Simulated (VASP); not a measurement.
# Honeycomb SnS bilayer, AA': relaxation and electronic structure, part 2 of 3

Wanted: how honeycomb SnS bilayer, AA' relaxes, and what it costs to take an electron out.

VASP 6.6.1; PBEsol with D3(BJ); plane waves and PAW (S, Sn).

So far. Step 3 (Going on with the relaxation): The run ended after 2 ionic steps, 0.000 eV below its first step, once forces and stress met EDIFFG = -0.02.

## 4. Vacuum level and density of states

A static run writes the electrostatic potential without exchange and correlation (LVHAR), which is flat in the vacuum and gives the level to count from. The dipole correction cancels the field that unlike faces would set up across the vacuum.

INCAR reads:

```
SYSTEM = SnS
PREC = Normal
ENCUT = 340
EDIFF = 1E-06
NELM = 120
ISMEAR = -1
SIGMA = 0.05
LREAL = .FALSE.
ALGO = Fast
GGA = PS
IVDW = 12
NBANDS = 24
LORBIT = 11
LWAVE = .FALSE.
LCHARG = .TRUE.
IDIPOL = 3
LDIPOL = .TRUE.
DIPOL = 0.5 0.5 0.5
LVHAR = .TRUE.
LVACPOTAV = .TRUE.
LELF = .TRUE.
NEDOS = 1500
```

POSCAR reads:

```
SnS
1.0
    3.6216703166      0.0000000000      0.0000000000
   -1.8108351583      3.1364584983      0.0000000000
    0.0000000000      0.0000000000     23.9200000000
S Sn
2 2
Direct
    0.6666666667      0.3333333333      0.3623155210
    0.3333333333      0.6666666667      0.5750120978
    0.3333333333      0.6666666667      0.4248299032
    0.6666666667      0.3333333333      0.6378424778
```

KPOINTS reads:

```
Automatic mesh
0
Gamma
12 12 1
0 0 0
```

Potentials, in the order of the species: S and Sn (PBE family, release 64).

Command:

```console
$ mpirun -np 2 vasp_std
```

Output:

```text
[banner, memory and clock lines left out]
running    2 mpi-ranks, on    1 nodes
 distrk:  each k-point on    2 cores,    1 groups
 distr:  one band on    1 cores,    2 groups

 POSCAR found type information on POSCAR S Sn
 POSCAR found :  2 types and       4 ions
 [... a notice as in an earlier step ...]

 LDA part: xc-table for (Slater+PW92), standard interpolation
 POSCAR, INCAR and KPOINTS ok, starting setup
 FFT: planning ... GRIDC
 FFT: planning ... GRID_SOFT
 FFT: planning ... GRID
 WAVECAR not read
 entering main loop
       N       E                     dE             d eps       ncg     rms          rms(c)
DAV:   1     0.973225654229E+02    0.97323E+02   -0.50204E+03   912   0.429E+02
DAV:   2    -0.597753833377E+01   -0.10330E+03   -0.97879E+02  1296   0.104E+02
DAV:   3    -0.187657144268E+02   -0.12788E+02   -0.12602E+02  1168   0.398E+01
DAV:   4    -0.190993720991E+02   -0.33366E+00   -0.33343E+00  1184   0.795E+00
DAV:   5    -0.191078320386E+02   -0.84599E-02   -0.84597E-02  1296   0.126E+00    0.860E+00
RMM:   6    -0.184781319544E+02    0.62970E+00   -0.63486E-01  1123   0.240E+00    0.603E+00
RMM:   7    -0.184086219009E+02    0.69510E-01   -0.15439E-01  1021   0.136E+00    0.179E+00
RMM:   8    -0.183957569031E+02    0.12865E-01   -0.42114E-02  1239   0.852E-01    0.263E-01
RMM:   9    -0.183936239414E+02    0.21330E-02   -0.60218E-03  1197   0.383E-01    0.964E-02
RMM:  10    -0.183937645504E+02   -0.14061E-03   -0.15465E-03  1283   0.194E-01    0.981E-02
RMM:  11    -0.183937999764E+02   -0.35426E-04   -0.29547E-04  1331   0.821E-02    0.855E-02
RMM:  12    -0.183938616077E+02   -0.61631E-04   -0.15404E-04  1206   0.449E-02    0.175E-01
RMM:  13    -0.183938477453E+02    0.13862E-04   -0.32733E-05  1230   0.235E-02    0.644E-02
RMM:  14    -0.183938685923E+02   -0.20847E-04   -0.91917E-06  1246   0.130E-02    0.787E-03
RMM:  15    -0.183939438703E+02   -0.75278E-04   -0.25742E-05  1272   0.162E-02    0.867E-02
RMM:  16    -0.183939555399E+02   -0.11670E-04   -0.32116E-06  1145   0.598E-03    0.429E-02
RMM:  17    -0.183939706380E+02   -0.15098E-04   -0.41680E-06  1226   0.699E-03    0.160E-02
RMM:  18    -0.183939773099E+02   -0.66719E-05   -0.42910E-07  1059   0.246E-03    0.955E-03
RMM:  19    -0.183939895827E+02   -0.12273E-04   -0.65897E-07  1101   0.250E-03    0.154E-03
RMM:  20    -0.183939928870E+02   -0.33043E-05   -0.14648E-07   963   0.999E-04    0.729E-04
RMM:  21    -0.183939972271E+02   -0.43401E-05   -0.12695E-07  1000   0.109E-03    0.168E-03
RMM:  22    -0.183939990114E+02   -0.17843E-05   -0.20590E-08   814   0.617E-04    0.869E-04
RMM:  23    -0.183940002594E+02   -0.12480E-05   -0.14622E-08   813   0.640E-04    0.586E-04
RMM:  24    -0.183940010065E+02   -0.74708E-06   -0.15850E-08   804   0.574E-04
|                                                                             |
|           W    W    AA    RRRRR   N    N  II  N    N   GGGG   !!!           |
|           W    W   A  A   R    R  NN   N  II  NN   N  G    G  !!!           |
|           W    W  A    A  R    R  N N  N  II  N N  N  G       !!!           |
|           W WW W  AAAAAA  RRRRR   N  N N  II  N  N N  G  GGG   !            |
|           WW  WW  A    A  R   R   N   NN  II  N   NN  G    G                |
|           W    W  A    A  R    R  N    N  II  N    N   GGGG   !!!           |
|                                                                             |
|     Did not find any points to average over, which means that no vacuum     |
|     field-free region was found. Please increase the size of  your cell     |
|     in the dimension of the dipole correction to obtain accurate            |
|     workfunction values.                                                    |
|                                                                             |

   1 F= -.19171582E+02 E0= -.19171582E+02  d E =-.988210E-06
```

It took 37 s on 2 MPI ranks of Intel Xeon Platinum 8488C (Sapphire Rapids), shared host; peak memory 0.35 GiB.

OUTCAR, selected parts (step 4):

```text
  LATTYP: Found a hexagonal cell.
 ALAT       =     3.6216703166
 C/A-ratio  =     6.6046873152

The static configuration has the point symmetry C_3v.

 Found     19 irreducible k-points:

   k-points           NKPTS =     19   k-points in BZ     NKDIM =     19   number of bands    NBANDS=     24

   dimension x,y,z NGX =    16 NGY =   16 NGZ =  108
   dimension x,y,z NGXF=    32 NGYF=   32 NGZF=  216

   ENCUT  =  340.0 eV  24.99 Ry    5.00 a.u.   5.45  5.45 35.96*2*pi/ulx,y,z

   NELECT =      20.0000    total number of electrons

 dipolmoment           0.000000      0.000000     -0.105274 electrons x Angstroem

 E-fermi :  -1.4749

 k-point     1 :       0.0000    0.0000    0.0000
  band No.  band energies     occupation
    ...
      6      -3.3596      2.00000
      7      -3.3596      2.00000
      8      -2.6085      2.00000
      9      -2.6085      2.00000
     10      -2.4386      2.00000
     11       0.0331      0.00000
     12       1.0991      0.00000
     13       2.3844      0.00000
     14       2.8776      0.00000
     15       2.8776      0.00000
    ...

 k-point     2 :       0.0833    0.0000    0.0000
  band No.  band energies     occupation
    ...
      6      -3.6705      2.00000
      7      -3.4572      2.00000
      8      -3.1071      2.00000
      9      -2.7068      2.00000
     10      -2.3449      2.00000
     11       0.3845      0.00000
     12       1.4216      0.00000
     13       2.4043      0.00000
     14       2.5636      0.00000
     15       2.9324      0.00000
    ...

 Edisp (eV)   -0.77758

  Total      -0.00837    -0.00837     0.05869     0.00000     0.00000     0.00000
  in kB      -0.04935    -0.04935     0.34608     0.00000     0.00000     0.00000
  external pressure =        0.08 kB  Pullay stress =        0.00 kB

  energy-cutoff  :      340.00
  volume of cell :      271.71
      direct lattice vectors                 reciprocal lattice vectors
     3.621670317  0.000000000  0.000000000     0.276115690  0.159415468  0.000000000
    -1.810835158  3.136458498  0.000000000     0.000000000  0.318830936  0.000000000
     0.000000000  0.000000000 23.920000000     0.000000000  0.000000000  0.041806020

 POSITION                                       TOTAL-FORCE (eV/Angst)
 -----------------------------------------------------------------------------------
      1.81084      1.04549      8.66659        -0.000000      0.000000     -0.014662
     -0.00000      2.09097     13.75429        -0.000000      0.000000      0.012321
     -0.00000      2.09097     10.16193         0.000000      0.000000     -0.001017
      1.81084      1.04549     15.25719         0.000000      0.000000      0.003359
 -----------------------------------------------------------------------------------
    total drift:                                0.000010      0.000018     -0.002530

  FREE ENERGIE OF THE ION-ELECTRON SYSTEM (eV)
  ---------------------------------------------------
  free  energy   TOTEN  =       -19.1715822053 eV

  energy  without entropy=      -19.1715812171  energy(sigma->0) =      -19.17158171

 vacuum level on the upper side and lower side of the slab         2.634         4.311

 total charge
# of ion       s       p       d       tot
------------------------------------------
    1        1.360   2.308   0.000   3.668
    2        1.364   2.301   0.000   3.666
    3        1.526   1.334   0.166   3.026
    4        1.527   1.332   0.163   3.022
--------------------------------------------------
tot          5.778   7.275   0.328  13.381

[... 2 parts as in an earlier step ...]

[... 6 further parts left out ...]
```

Numbers from this step:

```yaml
electronic_cycles: 24
dipole_moment: 0, 0, -0.1053 e·Å
vacuum_levels: 2.634, 4.311 eV
ionisation_potentials_of_the_upper_and_lower_face: 4.761, 6.438 eV
electron_affinities_of_the_upper_and_lower_face: 3.541, 5.218 eV
least_direct_gap_on_the_k_mesh: 1.673 eV
```

The density of states has structure finer than the step of the table below, so its rows give means over 1 eV, whole bins alone (the curve runs from -12.0 to 9.16 eV). Peaks (eV: height): total -1.3: 6.43, 7.4: 5.70, 7.8: 5.80, 8.9: 6.72; S s -11.7: 1.55, -6.7: 0.402, -5.8: 0.453; S p -3.1: 1.69, -2.4: 1.93, -1.6: 1.72, -1.3: 1.97; Sn s -6.7: 1.82, -6.3: 1.48, -5.8: 1.66, -1.3: 0.792; Sn p 4.3: 1.64, 4.8: 1.84, 5.1: 2.06, 5.8: 1.56.

Means over bins of 0.072 eV. Density of states against energy, zero at the valence-band top; means over each step; values in states/eV/cell:

```csv
energy (eV),total,S s,S p,Sn s,Sn p,Sn d
-11,0.165,0.107,9.7e-4,0.00203,0.00964,0.00296
-10,0,0,0,0,0,0
-9,0,0,0,0,0,0
-8,5.5e-4,4.3e-6,7.9e-5,2.8e-4,2.8e-5,0
-7,2.04,0.145,0.244,1.04,0.0602,0.0127
-6,1.97,0.165,0.226,1.01,0.0523,0.0137
-5,0.0178,1.8e-4,0.00496,6.3e-4,0.00417,4.3e-4
-4,1.72,0.0244,0.514,0.0479,0.392,0.0333
-3,2.94,0.0401,1.00,0.0662,0.605,0.0752
-2,2.86,0.0134,1.14,0.0805,0.488,0.0890
-1,2.83,0.00606,0.944,0.304,0.527,0.0485
0,1.65,0.0114,0.513,0.215,0.335,0.0129
1,0.557,0.00642,0.102,0.0194,0.124,0.0365
2,2.01,0.0274,0.361,0.107,0.476,0.117
3,1.78,0.0340,0.250,0.134,0.493,0.0733
4,3.20,0.0678,0.365,0.0979,1.04,0.134
5,3.93,0.0643,0.385,0.0486,1.57,0.116
6,2.82,0.0123,0.163,0.0153,0.618,0.143
7,3.37,0.0158,0.101,0.00937,0.182,0.280
8,4.33,0.0263,0.166,0.0144,0.184,0.377
```

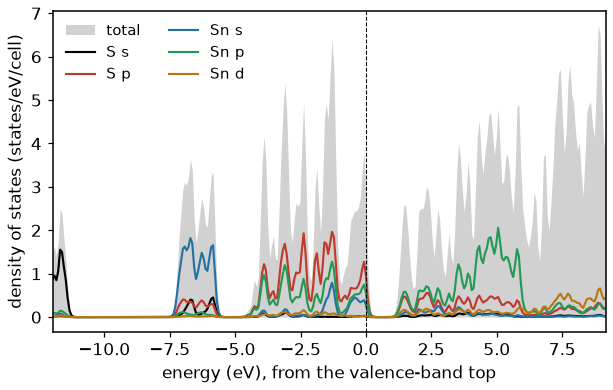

Density of states, plotted against energy.

The planar average of the electrostatic potential oscillates, so the rows of the table below give means over windows of 1 Å about each position, cut where the curve ends. Its maxima inside the range that stand out by 2 % of the span (Å: eV): 2.9: 5.79, 9.4: -6.25, 12.2: 4.36, 14.5: -6.91. Its minima: 8.7: -10.2, 10.1: -9.20, 13.8: -10.9, 15.2: -9.91.

Zero at the Fermi level. Table of planar average of the electrostatic potential by height; means over each step:

```csv
height (Å),planar average of the electrostatic potential (eV)
0,5.51
1,5.79
2,5.79
3,5.79
4,5.79
5,5.79
6,5.77
7,5.46
8,-0.641
9,-8.38
10,-8.35
11,-1.98
12,4.07
13,-0.295
14,-9.26
15,-8.91
16,-3.72
17,3.36
18,4.05
19,4.11
20,4.11
21,4.11
22,4.11
23,4.11
```

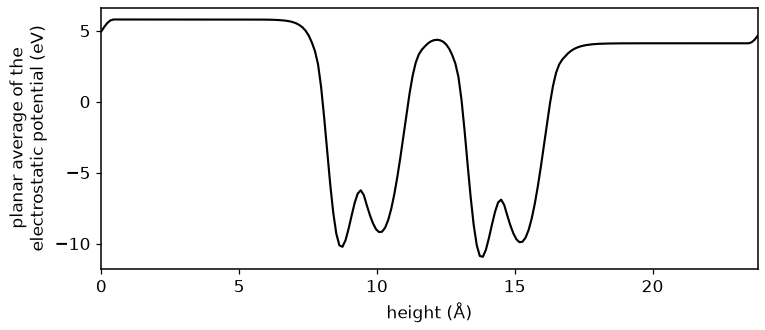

Planar average of the electrostatic potential, plotted against height.

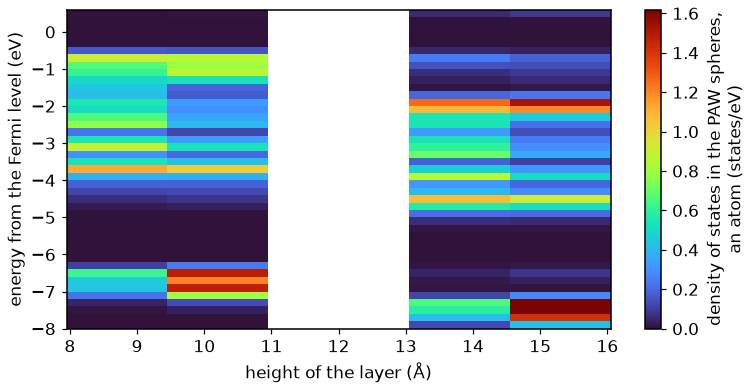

Density of states in the PAW spheres, an atom over height of the layer and energy from the Fermi level.

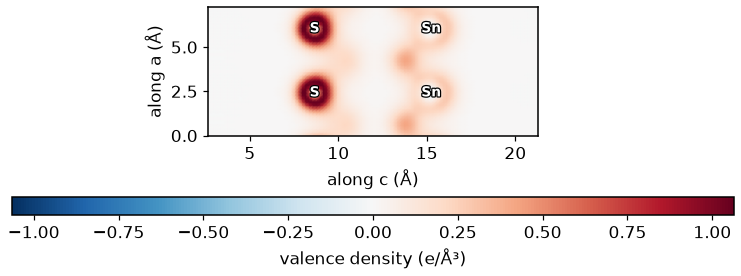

Valence density in the ca plane at fractional y = 0.333, with atoms of S and Sn within 0.2 Å of it. It is the smooth field of the valence electrons, not physical close to the nuclei. The far vacuum is left out of the map.

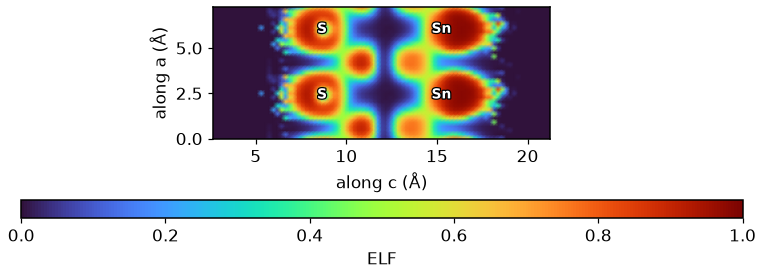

ELF in the ca plane at fractional y = 0.333, with atoms of S and Sn within 0.2 Å of it. It is the smooth field of the valence electrons, not physical close to the nuclei. The far vacuum is left out of the map.

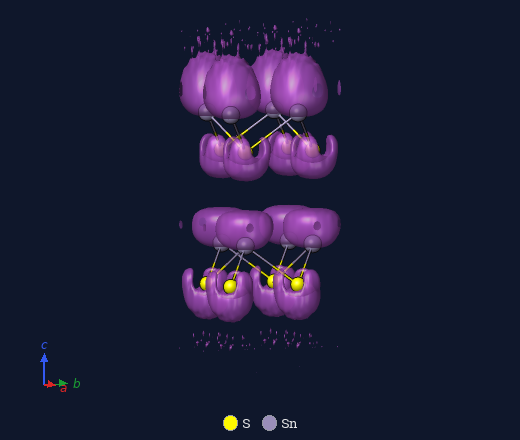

Surface of ELF = 0.85. 2×2×1 cells are drawn.

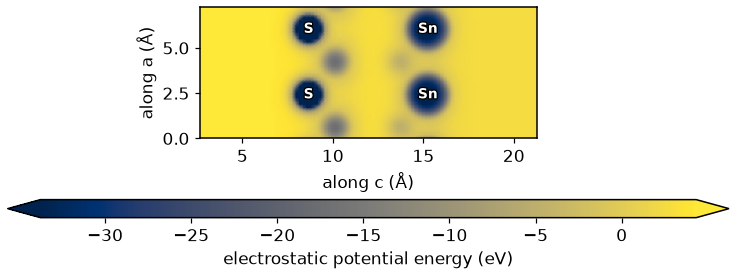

Electrostatic potential energy in the ca plane at fractional y = 0.333, with atoms of S and Sn within 0.2 Å of it. With pseudopotentials it is smooth inside the atoms' cores, unlike the true potential. The far vacuum is left out of the map.

The map of layer states is cut here 0.5 eV above the Fermi level, so it leaves out the states above that.

The vacuum level lies 4.76 eV above the highest filled level at the upper face; the two faces differ by 1.68 eV, the step that the slab's dipole of -0.105 e·Å makes.

VASP counts the dipole in electrons times Å, so a positive number points the physical dipole along −c.

The program found no field-free point at its default tolerance, but its printed level agrees with the flat part of the planar average.

## 5. The slab in a field, field -0.1

A field across the slab, with the atoms held, gives the electronic response: the dipole changes linearly with the field, and the energy has a linear term from the slab's own dipole and a quadratic one from its polarisability.

INCAR reads:

```
SYSTEM = SnS
PREC = Normal
ENCUT = 340
EDIFF = 1E-06
NELM = 120
ISMEAR = -1
SIGMA = 0.05
LREAL = .FALSE.
ALGO = Fast
GGA = PS
IVDW = 12
NBANDS = 16
LORBIT = 11
LWAVE = .FALSE.
LCHARG = .FALSE.
KPAR = 2
IDIPOL = 3
LDIPOL = .TRUE.
DIPOL = 0.5 0.5 0.5
EFIELD = -0.1
LVHAR = .TRUE.
```

POSCAR is that of step 4.

KPOINTS is that of step 4.

Command:

```console
$ mpirun -np 2 vasp_std
```

Output:

```text
[... set-up lines as in an earlier step ...]
 entering main loop
       N       E                     dE             d eps       ncg     rms          rms(c)
DAV:   1     0.112575510348E+03    0.11258E+03   -0.52932E+03   608   0.643E+02
DAV:   2    -0.398357714563E+01   -0.11656E+03   -0.11111E+03   896   0.141E+02
DAV:   3    -0.188339748329E+02   -0.14850E+02   -0.14686E+02   832   0.595E+01
DAV:   4    -0.192330165572E+02   -0.39904E+00   -0.39840E+00   848   0.119E+01
DAV:   5    -0.192427838144E+02   -0.97673E-02   -0.97594E-02   856   0.183E+00    0.851E+00
RMM:   6    -0.184777865971E+02    0.76500E+00   -0.12736E+00   691   0.434E+00    0.593E+00
RMM:   7    -0.184113178310E+02    0.66469E-01   -0.19315E-01   703   0.223E+00    0.207E+00
RMM:   8    -0.184072259089E+02    0.40919E-02   -0.57254E-02   784   0.133E+00    0.212E-01
RMM:   9    -0.184066093820E+02    0.61653E-03   -0.11262E-02   775   0.643E-01    0.111E-01
RMM:  10    -0.184067931108E+02   -0.18373E-03   -0.28288E-03   805   0.345E-01    0.585E-02
RMM:  11    -0.184069220993E+02   -0.12899E-03   -0.77770E-04   826   0.168E-01    0.458E-02
RMM:  12    -0.184069726472E+02   -0.50548E-04   -0.18348E-04   742   0.799E-02    0.475E-02
RMM:  13    -0.184069898263E+02   -0.17179E-04   -0.54229E-05   809   0.416E-02    0.132E-02
RMM:  14    -0.184070691791E+02   -0.79353E-04   -0.37913E-05   766   0.288E-02    0.110E-02
RMM:  15    -0.184070823654E+02   -0.13186E-04   -0.10818E-05   712   0.155E-02    0.128E-02
RMM:  16    -0.184071069075E+02   -0.24542E-04   -0.59225E-06   641   0.934E-03    0.516E-03
RMM:  17    -0.184071211845E+02   -0.14277E-04   -0.38635E-06   659   0.788E-03    0.198E-03
RMM:  18    -0.184071300658E+02   -0.88813E-05   -0.98473E-07   545   0.433E-03    0.173E-03
RMM:  19    -0.184071388845E+02   -0.88187E-05   -0.85263E-07   572   0.312E-03    0.185E-03
RMM:  20    -0.184071429920E+02   -0.41075E-05   -0.17306E-07   394   0.196E-03    0.926E-04
RMM:  21    -0.184071461356E+02   -0.31436E-05   -0.14605E-07   384   0.164E-03    0.306E-04
RMM:  22    -0.184071470484E+02   -0.91274E-06   -0.57927E-08   293   0.143E-03
   1 F= -.19184728E+02 E0= -.19184728E+02  d E =-.563169E-06
```

Wall time 22 s (2 MPI ranks); peak memory 0.38 GiB; 43 s of CPU time.

Parts of OUTCAR (step 5):

```text
   NELECT =      20.0000    total number of electrons

 dipolmoment           0.000000      0.000000     -0.157764 electrons x Angstroem

 E-fermi :  -1.4516

 k-point     1 :       0.0000    0.0000    0.0000
  band No.  band energies     occupation
    ...
      6      -3.3049      2.00000
      7      -3.3049      2.00000
      8      -2.6336      2.00000
      9      -2.6336      2.00000
     10      -2.4447      2.00000
     11       0.0996      0.00000
     12       1.0835      0.00000
     13       2.8361      0.00000
     14       3.5592      0.00000
     15       3.5799      0.00000
    ...

 Edisp (eV)   -0.77758

  Total       0.03442     0.03442     0.09664     0.00000    -0.00000     0.00000
  in kB       0.20295     0.20295     0.56984     0.00000    -0.00000     0.00000
  external pressure =        0.33 kB  Pullay stress =        0.00 kB

 POSITION                                       TOTAL-FORCE (eV/Angst)
 -----------------------------------------------------------------------------------
      1.81084      1.04549      8.66659        -0.000000      0.000000     -0.033546
     -0.00000      2.09097     13.75429         0.000000     -0.000000      0.001814
     -0.00000      2.09097     10.16193        -0.000000     -0.000000      0.017209
      1.81084      1.04549     15.25719        -0.000000     -0.000000      0.014524
 -----------------------------------------------------------------------------------
    total drift:                                0.000010      0.000018     -0.001685

  FREE ENERGIE OF THE ION-ELECTRON SYSTEM (eV)
  ---------------------------------------------------
  free  energy   TOTEN  =       -19.1847282472 eV

  energy  without entropy=      -19.1847276840  energy(sigma->0) =      -19.18472797

 vacuum level on the upper side and lower side of the slab         3.359         3.569

[... 8 parts as in an earlier step ...]

[... 9 further parts left out ...]
```

This step gave:

| Item | Value |
| --- | --- |
| electronic cycles | 22 |
| free energy (TOTEN) | -19.18 eV |
| Fermi energy | -1.452 eV |
| dipole moment | 0, 0, -0.1578 e·Å |
| gap on the k-mesh | 1.280 eV |
| least direct gap on the k-mesh | 1.742 eV |

The planar average of the electrostatic potential oscillates, so the rows of the table below give means over windows of 2.77 Å about each position, cut where the curve ends. Its maxima inside the range that stand out by 2 % of the span (Å: eV): 6.4: 5.58, 9.4: -6.29, 12.2: 4.35, 14.5: -6.88. Its minima: 8.7: -10.3, 10.1: -9.24, 13.8: -10.9, 15.2: -9.88.

Zero at the Fermi level. The planar average of the electrostatic potential by height; means over each step:

```csv
height (Å),planar average of the electrostatic potential (eV)
1.39,5.11
4.16,5.39
6.93,4.13
9.70,-7.56
12.47,0.313
15.24,-6.47
18.01,4.05
20.78,4.54
23.55,4.76
```

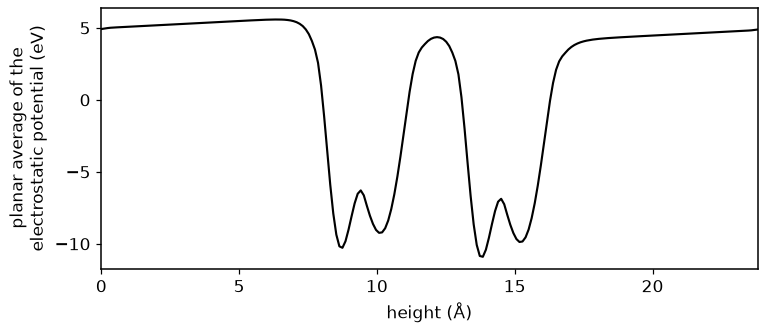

Planar average of the electrostatic potential, plotted against height.

Energy at zero smearing: -19.18473 eV.

(Part 2 of 3 ends here.)

[Lines on the potential files, build, host, timing and source positions are cut from VASP's logs without a mark.]

[Logs are printed without paths, hosts, clocks, repeated set-up lines and the standing remarks that a program may print on its own settings, such as how far it seeks lower states.]

[Hosts, paths, dates, database ids (printed as entryN), source tags and the programs' standing remarks are cut or masked in the printed files.]

[Runs that stopped without an error message from VASP are left out.]

[In band tables of VASP the shares of atoms and orbitals are scaled to a sum of 1 inside the atoms' spheres.]
